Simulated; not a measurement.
# Cd3Cl3O: one candidate of a structure search

Aim: relax a trial structure of Cd3Cl3O and see where it ends.

Method: DFT PBE, scalar-relativistic, plane waves, PAW.

### Step 1. Starting point

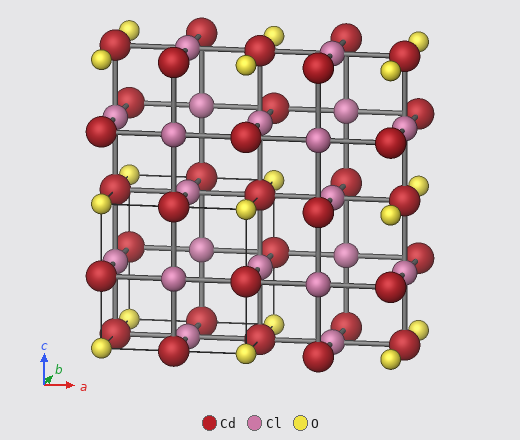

The starting structure, seen slightly off an axis (cadmium red, chlorine pink, oxygen yellow). 2×1×2 cells are drawn. Atoms on the faces are drawn again on the opposite ones.

Coordinates:

```cif
data_structure
_symmetry_space_group_name_H-M 'Pm-3m'
_symmetry_Int_Tables_number 221
_cell_length_a 5.5613
_cell_length_b 5.5613
_cell_length_c 5.5613
_cell_angle_alpha 90.000
_cell_angle_beta 90.000
_cell_angle_gamma 90.000
_cell_volume 172.00
loop_
_atom_site_label
_atom_site_type_symbol
_atom_site_symmetry_multiplicity
_atom_site_Wyckoff_symbol
_atom_site_fract_x
_atom_site_fract_y
_atom_site_fract_z
_atom_site_occupancy
Cd1 Cd 3 d 0.50000 0.00000 0.00000 1
Cl1 Cl 3 c 0.00000 0.50000 0.50000 1
O1 O 1 a 0.00000 0.00000 0.00000 1
```

A structure generator made this guess: species swapped into a database cell of Ca3PCl3 (Pm-3m, No. 221), with Cd on the Ca sites and O on the P sites. The dimensions are guesses.

### Step 2. The guess as it stands, on a coarse mesh

File input.yaml:

```yaml
crystal:
  lattice:
    - [5.56126669, 0.0, 0.0]
    - [0.0, 5.56126669, 0.0]
    - [0.0, 0.0, 5.56126669]
  atoms:
    - { symbol: Cd, position: [0.5, 0.0, 0.0] }
    - { symbol: Cd, position: [0.0, 0.5, 0.0] }
    - { symbol: Cd, position: [0.0, 0.0, 0.5] }
    - { symbol: Cl, position: [0.0, 0.5, 0.5] }
    - { symbol: Cl, position: [0.5, 0.0, 0.5] }
    - { symbol: Cl, position: [0.5, 0.5, 0.0] }
    - { symbol: O, position: [0.0, 0.0, 0.0] }
basis:
  ecutwfc: 420
kpoints:
  mp_grid: { grid: [4, 4, 4] }
hamiltonian:
  xc: pbe
scf:
  occupations: { method: gaussian, width: 0.1 }
  lower_state_search: "off"
output:
  forces: true
  stress: true
  eigenvalues: true
```

On the command line:

```console
dft run input.yaml --threads 1 --pin off --max-ram 2048MiB --backend cpu --events-out ev --progress --plain --runs-dir out
```

The log of the run (excerpt; [...] marks lines left out):

```text
[...]
SCF converged after 6 iterations
Free energy (F): -28571.508111 eV
[...]
E sigma→0 (E₀):  -28571.502006 eV
Entropy (-TS):   -0.012210 eV (-1.744 meV/atom)
Fermi energy:    7.042516 eV
[...]
--- Forces (eV/Å), atoms counted from 1 ---
  atom   1  Cd    -0.00000000    -0.00000000     0.00000000
  atom   2  Cd     0.00000000    -0.00000000    -0.00000000
  atom   3  Cd     0.00000000     0.00000000    -0.00000000
  atom   4  Cl     0.00000000     0.00000000     0.00000000
  atom   5  Cl    -0.00000000    -0.00000000     0.00000000
  atom   6  Cl     0.00000000    -0.00000000     0.00000000
  atom   7  O     -0.00000000     0.00000000     0.00000000
[...]
--- Stress (GPa, compression-positive) ---
       -4.568063       0.000000       0.000000
        0.000000      -4.568063       0.000000
       -0.000000       0.000000      -4.568063
  P = ⅓ Tr σ = -4.5681 GPa (-45.681 kbar)
--- Band table (eV; the first three rows and the last of 10) ---
[...]
```

It took 5.7 s on 1 thread of Arm Neoverse V1, shared host; peak memory 0.41 GiB.

Read-out: pressure -4.6 GPa, largest force 0.00 eV/Å, gap on this mesh none (metal). A cheap, loose relaxation comes first.

### Step 3. A loose first relaxation

input.yaml, as its differences from that of step 2:

```diff
@@ -26 +26,6 @@
   eigenvalues: true
+relax:
+  adjacent_minimum: "off"
+  f_tol: 0.04
+  max_steps: 70
+  cell: { stress_tol: 0.4 }
```

On the command line:

```console
dft run input.yaml --threads 1 --pin off --max-ram 2048MiB --backend cpu --events-out ev --progress --plain --runs-dir out
```

The log of the run:

```text
Warning: RAYON_NUM_THREADS=1 ignored (pool sized by the plan → 1); use --threads N
Engine: dft, aarch64-unknown-linux-gnu
Pseudopotentials: kind: paw
Pseudopotential: Cd, paw, valence charge 20, recommended cutoff 420 eV (normal), Cd.paw
Pseudopotential: Cl, paw, valence charge 7, recommended cutoff 420 eV (normal), Cl.paw
Pseudopotential: O, paw, valence charge 6, recommended cutoff 420 eV (normal), O.paw
Functional definition: PBE
  parameter kappa = 0.804
  parameter beta = 0.06672455060314922
  exchange = pbe_x(kappa = kappa, mu = beta*pi^2/3)
  correlation = pbe_c(beta = beta)
Crystal: 7 atoms, lattice volume = 171.997 Å³
Basis set: ecut = 420 eV, 3407 PW (Γ), exchange–correlation on 80×80×80 points (8 copies of the dense FFT grid, shifted against one another)
Bands: 53, of which v1, the nominal top of the filled ones, is band 44 counted from 1 (43 counted from 0)
Symmetry: 48 space group operations
Space group: Pm-3m (ITA 221), of the structure as read, at distance tolerance 5.6e-5 Å
k-points: 10 of 64
Non-local potential: Cd, projectors of the file, l = 0: 3, l = 1: 2, l = 2: 2, l = 3: 1
Non-local potential: Cl, projectors of the file, l = 0: 2, l = 1: 2, l = 2: 2
Non-local potential: O, projectors of the file, l = 0: 2, l = 1: 2, l = 2: 1
PAW form: soft (Blöchl's): semilocal exchange-correlation on the pseudo side does not see the compensation charge
PAW one-centre angular grid: Cd, 590 points (default); XC on 64 Gauss nodes
PAW one-centre angular grid: Cl, 110 points (default); XC on 64 Gauss nodes
PAW one-centre angular grid: O, 110 points (default); XC on 64 Gauss nodes
Initial density: superposition of atomic densities (neutral atoms: chi_scale 0, normalization atom), corrected by the library's trained network
Initial wavefunctions: pseudopotential atomic-orbital guess
Functional: x = pbe(κ = 0.804, μ = 0.2195149727645171), c = pbe(β = 0.06672455060314922)
SCF iter   1: F=—  HF=-28571.510252 eV  |F-HF|=—  |Δ(HF+E_count)|=         —  Δρ=2.81e-3  dr2=1.70e-2  ethr=1.77e-3  ⟨swp⟩=5.9  Hψ=1888  notcnv=0  defer=2
preconditioner: auto → LDOS  [insulator: Δε(μ)=0.168 eV  Ē_g=11.849 eV  σ=0.100 eV  W_gap=0.57  n_scr=32 (ndim 8)  ℏωp=22.5 eV  f_vac=0.108  D(μ)=2.42/eV (n_scr^D=6)  ε∞_Penn≈4.6  β→1.0]
SCF iter   2: F=—  HF=-28571.508911 eV  |F-HF|=—  |Δ(HF+E_count)|=   1.34e-3  Δρ=1.90e-3  dr2=6.18e-3  ethr=1.96e-5  ⟨swp⟩=2.0  Hψ=935  notcnv=0  defer=6
SCF iter   3: F=—  HF=-28571.508103 eV  |F-HF|=—  |Δ(HF+E_count)|=   8.08e-4  Δρ=4.07e-4  dr2=3.34e-4  ethr=7.10e-6  ⟨swp⟩=2.0  Hψ=817  notcnv=0  defer=6
SCF iter   4: F=—  HF=-28571.508042 eV  |F-HF|=—  |Δ(HF+E_count)|=   6.18e-5  Δρ=1.76e-4  dr2=3.29e-5  ethr=3.83e-7  ⟨swp⟩=2.0  Hψ=781  notcnv=0  defer=6
SCF iter   5: F=—  HF=-28571.508110 eV  |F-HF|=—  |Δ(HF+E_count)|=   6.86e-5  Δρ=2.66e-5  dr2=9.37e-7  ethr=3.78e-8  ⟨swp⟩=2.0  Hψ=940  notcnv=0  defer=6
SCF iter   6: F=-28571.508111 eV  HF=-28571.508111 eV  |F-HF|=8.95e-8  |Δ(HF+E_count)|=   3.68e-7  Δρ=7.44e-6  dr2=5.40e-8  ethr=1.15e-10  ⟨swp⟩=9.0  Hψ=2278  notcnv=0
SCF 1 converged in 6 iterations: F = -28571.508111 eV  dr2 = 5.40e-8
relax step   1: F+E_penalty+E_count = -28571.50811064 eV  Δ(F+E_penalty+E_count) = +0.000e0 eV  max|allowed force component| = 4.117e-29 eV/Å  Δτ_max = 0.0000 Å  P = -4.568 GPa  Ω = 171.997 Å³  (6 SCF iters, dr2 threshold 1.00e-7 eV, accepted)
Crystal: 7 atoms, lattice volume = 148.049 Å³
Basis set: ecut = 420 eV, 2945 PW (Γ), exchange–correlation on 80×80×80 points (8 copies of the dense FFT grid, shifted against one another)
Initial density: handed on by an earlier stage of this run
Initial wavefunctions: those handed on with the density
iter 1 solved again at ethr=1.92e-4 eV; its pass at ethr=3.10e-3 eV (dr2=1.67e-1 eV) is discarded
SCF iter   1: F=—  HF=-28571.839641 eV  |F-HF|=—  |Δ(HF+E_count)|=         —  Δρ=7.15e-3  dr2=1.66e-1  ethr=1.92e-4  ⟨swp⟩=1.6  Hψ=2650  notcnv=0
preconditioner: auto → LDOS  [insulator: Δε(μ)=0.279 eV  Ē_g=12.557 eV  σ=0.100 eV  W_gap=0.57  n_scr=32 (ndim 8)  ℏωp=24.2 eV  f_vac=0.066  D(μ)=2.28/eV (n_scr^D=6)  ε∞_Penn≈4.7  β→1.0]
SCF iter   2: F=—  HF=-28571.793752 eV  |F-HF|=—  |Δ(HF+E_count)|=   4.59e-2  Δρ=7.29e-3  dr2=4.93e-2  ethr=1.91e-4  ⟨swp⟩=2.9  Hψ=1129  notcnv=0
SCF iter   3: F=—  HF=-28571.783061 eV  |F-HF|=—  |Δ(HF+E_count)|=   1.07e-2  Δρ=2.67e-3  dr2=9.18e-3  ethr=5.66e-5  ⟨swp⟩=2.0  Hψ=1101  notcnv=0  defer=8
SCF iter   4: F=—  HF=-28571.779881 eV  |F-HF|=—  |Δ(HF+E_count)|=   3.18e-3  Δρ=6.26e-4  dr2=6.54e-4  ethr=1.06e-5  ⟨swp⟩=2.3  Hψ=854  notcnv=0  defer=8
SCF iter   5: F=—  HF=-28571.779896 eV  |F-HF|=—  |Δ(HF+E_count)|=   1.47e-5  Δρ=1.37e-4  dr2=2.81e-5  ethr=7.52e-7  ⟨swp⟩=2.1  Hψ=805  notcnv=0  defer=8
SCF iter   6: F=-28571.779899 eV  HF=-28571.779899 eV  |F-HF|=1.77e-7  |Δ(HF+E_count)|=   2.96e-6  Δρ=1.72e-5  dr2=4.29e-7  ethr=8.05e-10  ⟨swp⟩=7.2  Hψ=2567  notcnv=0
SCF 2 converged in 6 iterations: F = -28571.779899 eV  dr2 = 4.29e-7
relax step   2: F+E_penalty+E_count = -28571.77989870 eV  Δ(F+E_penalty+E_count) = -2.718e-1 eV  max|allowed force component| = 9.669e-29 eV/Å  Δτ_max = 0.0000 Å  P = +2.156 GPa  Ω = 148.049 Å³  energy of the carried Pulay correction = +1.643e-2 eV  (6 SCF iters, dr2 threshold 7.00e-7 eV, accepted)
Crystal: 7 atoms, lattice volume = 154.967 Å³
Basis set: ecut = 420 eV, 2969 PW (Γ), exchange–correlation on 80×80×80 points (8 copies of the dense FFT grid, shifted against one another)
iter 1 solved again at ethr=2.09e-5 eV; its pass at ethr=3.10e-3 eV (dr2=1.82e-2 eV) is discarded
SCF iter   1: F=—  HF=-28571.815278 eV  |F-HF|=—  |Δ(HF+E_count)|=         —  Δρ=2.23e-3  dr2=1.73e-2  ethr=2.09e-5  ⟨swp⟩=1.5  Hψ=2211  notcnv=0
preconditioner: auto → LDOS  [insulator: Δε(μ)=0.207 eV  Ē_g=12.230 eV  σ=0.100 eV  W_gap=0.63  n_scr=32 (ndim 8)  ℏωp=23.7 eV  f_vac=0.089  D(μ)=2.35/eV (n_scr^D=18)  ε∞_Penn≈4.7  β→1.0]
SCF iter   2: F=—  HF=-28571.810630 eV  |F-HF|=—  |Δ(HF+E_count)|=   4.65e-3  Δρ=2.23e-3  dr2=4.84e-3  ethr=1.99e-5  ⟨swp⟩=2.0  Hψ=812  notcnv=0
SCF iter   3: F=—  HF=-28571.809672 eV  |F-HF|=—  |Δ(HF+E_count)|=   9.58e-4  Δρ=8.75e-4  dr2=9.93e-4  ethr=5.57e-6  ⟨swp⟩=2.0  Hψ=1024  notcnv=0  defer=1
SCF iter   4: F=—  HF=-28571.809329 eV  |F-HF|=—  |Δ(HF+E_count)|=   3.43e-4  Δρ=2.11e-4  dr2=7.39e-5  ethr=1.14e-6  ⟨swp⟩=2.7  Hψ=1004  notcnv=0  defer=1
SCF iter   5: F=—  HF=-28571.809438 eV  |F-HF|=—  |Δ(HF+E_count)|=   1.09e-4  Δρ=3.99e-5  dr2=2.64e-6  ethr=8.49e-8  ⟨swp⟩=2.1  Hψ=811  notcnv=0  defer=1
SCF iter   6: F=-28571.809438 eV  HF=-28571.809438 eV  |F-HF|=2.71e-8  |Δ(HF+E_count)|=   6.03e-7  Δρ=5.44e-6  dr2=4.82e-8  ethr=8.05e-10  ⟨swp⟩=7.4  Hψ=2132  notcnv=0
SCF 3 converged in 6 iterations: F = -28571.809438 eV  dr2 = 4.82e-8
relax step   3: F+E_penalty+E_count = -28571.80943825 eV  Δ(F+E_penalty+E_count) = -2.954e-2 eV  max|allowed force component| = 4.019e-29 eV/Å  Δτ_max = 0.0000 Å  P = -0.444 GPa  Ω = 154.967 Å³  energy of the carried Pulay correction = +1.143e-2 eV  (6 SCF iters, dr2 threshold 7.00e-7 eV, accepted)
Crystal: 7 atoms, lattice volume = 153.707 Å³
iter 1 solved again at ethr=1.53e-6 eV; its pass at ethr=3.10e-3 eV (dr2=1.33e-3 eV) is discarded
SCF iter   1: F=—  HF=-28571.812240 eV  |F-HF|=—  |Δ(HF+E_count)|=         —  Δρ=3.93e-4  dr2=5.33e-4  ethr=1.53e-6  ⟨swp⟩=2.0  Hψ=2167  notcnv=0
preconditioner: auto → LDOS  [insulator: Δε(μ)=0.228 eV  Ē_g=12.300 eV  σ=0.100 eV  W_gap=0.64  n_scr=32 (ndim 8)  ℏωp=23.8 eV  f_vac=0.082  D(μ)=2.33/eV (n_scr^D=6)  ε∞_Penn≈4.7  β→1.0]
SCF iter   2: F=—  HF=-28571.812081 eV  |F-HF|=—  |Δ(HF+E_count)|=   1.58e-4  Δρ=3.85e-4  dr2=1.43e-4  ethr=6.13e-7  ⟨swp⟩=2.0  Hψ=808  notcnv=0
SCF iter   3: F=—  HF=-28571.812174 eV  |F-HF|=—  |Δ(HF+E_count)|=   9.29e-5  Δρ=1.55e-4  dr2=3.09e-5  ethr=1.64e-7  ⟨swp⟩=2.0  Hψ=968  notcnv=0
SCF iter   4: F=—  HF=-28571.812163 eV  |F-HF|=—  |Δ(HF+E_count)|=   1.08e-5  Δρ=3.82e-5  dr2=2.38e-6  ethr=3.55e-8  ⟨swp⟩=2.7  Hψ=1015  notcnv=0
SCF iter   5: F=-28571.812163 eV  HF=-28571.812163 eV  |F-HF|=3.46e-8  |Δ(HF+E_count)|=   3.97e-7  Δρ=7.27e-6  dr2=8.58e-8  ethr=5.65e-10  ⟨swp⟩=5.7  Hψ=2046  notcnv=0
SCF 4 converged in 5 iterations: F = -28571.812163 eV  dr2 = 8.58e-8
relax step   4: F+E_penalty+E_count = -28571.81216302 eV  Δ(F+E_penalty+E_count) = -2.725e-3 eV  max|allowed force component| = 1.782e-29 eV/Å  Δτ_max = 0.0000 Å  P = -0.019 GPa  Ω = 153.707 Å³  energy of the carried Pulay correction = +1.233e-2 eV  (5 SCF iters, dr2 threshold 4.92e-7 eV, accepted)
Basis set: ecut = 420 eV, 2969 PW (Γ), exchange–correlation on 72×72×72 points (8 copies of the dense FFT grid, shifted against one another)
Initial wavefunctions: pseudopotential atomic-orbital guess (no wavefunctions were taken with the density)
iter 1 solved again at ethr=1.18e-7 eV; its pass at ethr=3.10e-3 eV (dr2=1.03e-4 eV) is discarded
SCF iter   1: F=—  HF=-28571.803454 eV  |F-HF|=—  |Δ(HF+E_count)|=         —  Δρ=3.38e-4  dr2=2.92e-5  ethr=1.18e-7  ⟨swp⟩=3.0  Hψ=3265  notcnv=0
preconditioner: auto → LDOS  [insulator: Δε(μ)=0.226 eV  Ē_g=12.295 eV  σ=0.100 eV  W_gap=0.64  n_scr=32 (ndim 8)  ℏωp=23.8 eV  f_vac=0.083  D(μ)=2.33/eV (n_scr^D=6)  ε∞_Penn≈4.7  β→1.0]
SCF iter   2: F=—  HF=-28571.803681 eV  |F-HF|=—  |Δ(HF+E_count)|=   2.27e-4  Δρ=1.81e-4  dr2=3.70e-5  ethr=3.35e-8  ⟨swp⟩=2.0  Hψ=968  notcnv=0
SCF iter   3: F=—  HF=-28571.803689 eV  |F-HF|=—  |Δ(HF+E_count)|=   8.36e-6  Δρ=4.21e-5  dr2=1.66e-6  ethr=3.35e-8  ⟨swp⟩=2.0  Hψ=937  notcnv=0
SCF iter   4: F=—  HF=-28571.803666 eV  |F-HF|=—  |Δ(HF+E_count)|=   2.32e-5  Δρ=7.97e-6  dr2=6.75e-8  ethr=1.90e-9  ⟨swp⟩=2.0  Hψ=947  notcnv=0
SCF iter   5: F=-28571.803666 eV  HF=-28571.803666 eV  |F-HF|=1.52e-9  |Δ(HF+E_count)|=   5.38e-9  Δρ=1.21e-6  dr2=5.51e-10  ethr=5.15e-12  ⟨swp⟩=3.3  Hψ=1955  notcnv=0
SCF 5 converged in 5 iterations: F = -28571.803666 eV  dr2 = 5.51e-10
relax step   5: F+E_penalty+E_count = -28571.80366600 eV  Δ(F+E_penalty+E_count) = +8.497e-3 eV  max|allowed force component| = 2.930e-29 eV/Å  Δτ_max = 0.0000 Å  P = -0.083 GPa  Ω = 153.707 Å³  stress off target by 8.32e-2 GPa  SCF on the basis re-selected at this cell (its energy is not comparable with the rows above)  (5 SCF iters)
basis re-selected at this cell: Δ(F+E_penalty+E_count) = +8.497e-3 eV, ΔP = -0.064 GPa vs the last step (what re-selecting the basis moved, of the pressure what is left beyond the Pulay correction that the steps carried, after the strain that the cell walked since its last selection, with what the two solves' SCF thresholds leave and, on support functions, any second-order correction that the steps lacked; it is no measure of the basis error at this ecutwfc). The dense FFT grid was sized anew with the basis: this SCF ran on 36×36×36 points, the steps before it on 40×40×40, so part of this shift can come from that change (see relax.cell in the input reference). This SCF's stress stands 8.32e-2 GPa from its target on what of the cell is left free (relax.cell.stress_tol is 4.00e-1 GPa) and its largest allowed force component is 2.93e-29 eV/Å (relax.f_tol is 4.00e-2 eV/Å): within both
SCF converged after 5 iterations
Free energy (F): -28571.803666 eV
Harris-Foulkes:  -28571.803666 eV  (|F-HF|=1.52e-9)
Internal energy: -28571.792020 eV  (E = F + TS)
E sigma→0 (E₀):  -28571.797843 eV
Entropy (-TS):   -0.011646 eV (-1.664 meV/atom)
Fermi energy:    8.802763 eV
--- Per-component energies (eV) ---
  E_band       = -1535.647621
  E_kinetic    = 2167.508278
  E_local      = -12573.834777  (includes V_loc(G=0)·N_el)
  E_nonlocal   = 237.815159
  E_hartree    = 5702.988349
  E_xc         = -922.038793
  E_vxc        = -1120.512649  (∫ρ·V_xc dr)
  E_paw        = -14388.657685  (= ΣΔE_a)
  E_vpaw       = -1652.602241  (= ΣTr[D̂ρ^β])
  E_aug_tail   = 0.002610  (compensation charges beyond the density's cutoff)
  E_ewald      = -8795.575161
  E_smearing   = -0.011646  (= −TS)
  E_closure    = 0.000000  (closes the sum)
  Σ components = -28571.803666   (vs F -28571.803666, Δ=0.00e0)
--- Forces (eV/Å), atoms counted from 1 ---
  atom   1  Cd     0.00000000     0.00000000     0.00000000
  atom   2  Cd    -0.00000000    -0.00000000    -0.00000000
  atom   3  Cd     0.00000000    -0.00000000     0.00000000
  atom   4  Cl    -0.00000000     0.00000000    -0.00000000
  atom   5  Cl     0.00000000    -0.00000000    -0.00000000
  atom   6  Cl     0.00000000     0.00000000     0.00000000
  atom   7  O     -0.00000000     0.00000000    -0.00000000
  max |Σ_I F_I| component: 3.05e-29 eV/Å
--- Stress (GPa, compression-positive) ---
       -0.083175       0.000000       0.000000
        0.000000      -0.083175       0.000000
        0.000000       0.000000      -0.083175
  P = ⅓ Tr σ = -0.0832 GPa (-0.832 kbar)
--- Band table (eV; the first three rows and the last of 10) ---
  k-point 0: bands = ["-94.4084", "-94.4083", "-94.4083", "-55.5118", "-55.5118", "-55.5118", "-55.5116", "-55.5116", "-55.5116", "-55.4363", "-55.4363", "-55.4363", "-8.6157", "-8.2668", "-8.0480", "-8.0480", "-0.5156", "-0.5156", "-0.5156", "-0.4057", "-0.3719", "-0.3719", "-0.3719", "-0.3093", "-0.3093", "-0.1246", "-0.1246", "-0.1246", "-0.0271", "-0.0271", "0.0153", "2.3878", "2.3878", "2.3878", "3.2497", "3.2497", "3.2497", "4.6509", "4.6509", "4.6509", "5.8549", "5.8549", "5.8549", "6.4128", "7.9157", "7.9157", "13.2739", "14.3580", "14.3580", "14.3580", "14.8102", "14.8102", "14.8102"]
  k-point 1: bands = ["-94.4084", "-94.4083", "-94.4083", "-55.5118", "-55.5118", "-55.5118", "-55.5117", "-55.5117", "-55.5116", "-55.4363", "-55.4363", "-55.4363", "-8.5420", "-8.2571", "-8.0875", "-8.0090", "-0.5793", "-0.5707", "-0.5024", "-0.4956", "-0.4956", "-0.3849", "-0.3804", "-0.3804", "-0.2971", "-0.2030", "-0.2030", "-0.1898", "-0.1720", "-0.1245", "-0.0035", "2.5779", "2.5779", "2.6880", "3.2049", "3.2049", "3.3327", "4.3704", "4.6317", "4.6317", "5.2512", "5.8175", "5.8175", "7.7378", "8.6019", "8.8282", "13.6721", "13.9031", "13.9031", "14.2486", "14.5902", "15.3009", "15.3009"]
  k-point 2: bands = ["-94.4084", "-94.4084", "-94.4083", "-55.5118", "-55.5117", "-55.5117", "-55.5117", "-55.5117", "-55.5116", "-55.4363", "-55.4363", "-55.4363", "-8.4446", "-8.2524", "-8.1451", "-7.9688", "-0.8433", "-0.8068", "-0.4854", "-0.4728", "-0.4728", "-0.4017", "-0.3387", "-0.3387", "-0.3308", "-0.3308", "-0.2927", "-0.2725", "-0.2421", "-0.1244", "-0.0048", "2.9194", "2.9194", "2.9409", "2.9996", "2.9996", "3.3917", "4.1142", "4.6226", "4.6226", "5.0167", "5.7756", "5.7756", "9.1588", "9.2012", "10.1711", "13.1868", "13.6546", "13.6546", "14.0020", "14.4704", "14.6088", "15.0929"]
  k-point 9: bands = ["-94.4084", "-94.4084", "-94.4084", "-55.5123", "-55.5123", "-55.5123", "-55.5111", "-55.5111", "-55.5111", "-55.4375", "-55.4358", "-55.4358", "-8.3437", "-8.0282", "-8.0282", "-8.0282", "-1.0231", "-1.0231", "-1.0231", "-0.6911", "-0.6732", "-0.6732", "-0.6732", "-0.4749", "-0.4749", "-0.4749", "-0.3691", "-0.3691", "-0.2065", "-0.2065", "-0.2065", "1.8905", "1.8905", "1.8905", "3.5017", "5.0416", "5.0416", "5.1494", "5.1494", "5.1494", "6.4868", "6.4868", "6.4868", "9.5762", "11.3926", "11.3926", "11.3926", "12.2022", "12.2022", "12.2022", "13.5484", "13.5484", "13.5484"]
--- Relaxed structure (4 steps of the walk, 4 accepted, 1 SCFs on fresh bases) ---
  F+E_penalty+E_count = -28571.80366600 eV   max|allowed force component| = 2.930e-29 eV/Å   (the final SCF, on the basis selected at the relaxed cell)
  cell:  # Å, volume = 153.7070 Å³
    - [5.356706323307458, 3.2098832406453932e-34, -3.2098832406453924e-34]
    - [3.2098832406453932e-34, 5.356706323307458, 1.2839532962581572e-34]
    - [-5.777789833161707e-34, 1.2839532962581572e-34, 5.356706323307458]
  atoms:
    - { symbol: Cd, position: [0.5, 7.199359023104338e-47, 4.349657289204039e-47] }
    - { symbol: Cd, position: [-2.9134738998830988e-46, 0.5, 4.3495236509685346e-47] }
    - { symbol: Cd, position: [2.6300004747307205e-48, 3.029699073301458e-46, 0.5] }
    - { symbol: Cl, position: [6.299171868745287e-47, 0.5, 0.5] }
    - { symbol: Cl, position: [0.5, 9.000535161235469e-48, 0.5] }
    - { symbol: Cl, position: [0.5, 0.5, 1.1998040783603866e-47] }
    - { symbol: O, position: [-4.068341389908141e-46, -1.3798614115080142e-46, -1.9498041684352381e-47] }
```

Run time: 33 s. Hardware: 1 thread of Arm Neoverse V1, shared host; peak memory 0.43 GiB.

Step by step:

```csv
step,E - E(step 1) (eV/cell),largest force component (eV/Å),pressure (GPa),volume (Å³)
1,0.0000,0.0000,-4.57,172.00
2,-0.2718,0.0000,2.16,148.05
3,-0.3013,0.0000,-0.44,154.97
4,-0.3041,0.0000,-0.02,153.71
5,-0.2956,0.0000,-0.08,153.71
```

Step 1 is the start. Step 5 repeats the geometry before it on a plane-wave basis chosen anew for that cell, so its energy need not be comparable with the rows above.

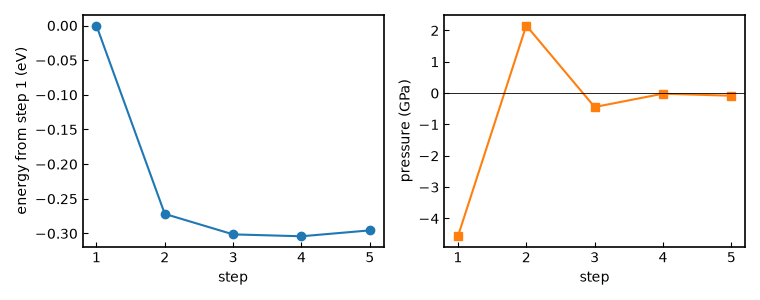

Energy and pressure along the relaxation.

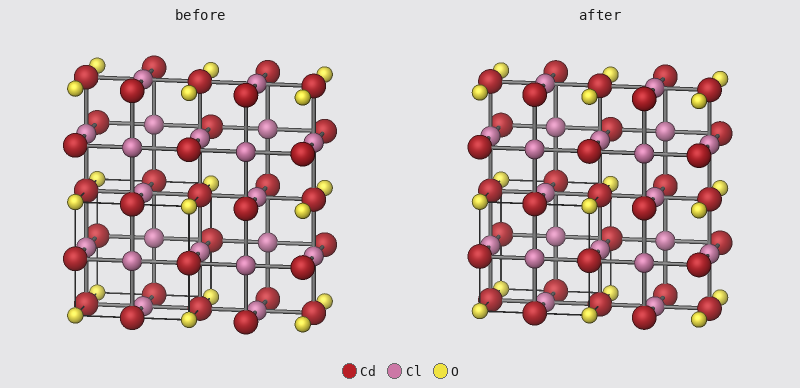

The structure before (left) and after (right) the relaxation, drawn at the same scale.

|  | before | after | change |
| --- | --- | --- | --- |
| a (Å) | 5.561 | 5.357 | -3.7 % |
| b (Å) | 5.561 | 5.357 | -3.7 % |
| c (Å) | 5.561 | 5.357 | -3.7 % |
| volume (Å³/atom) | 24.57 | 21.96 | -10.6 % |
| shortest distance (Å) | 2.781 | 2.678 | -3.7 % |
| space group (0.01 Å) | Pm-3m | Pm-3m | same |

Forces and stress were held to the start's 48 operations: a distortion of lower symmetry was not tested.

[end of part 1 of 2]
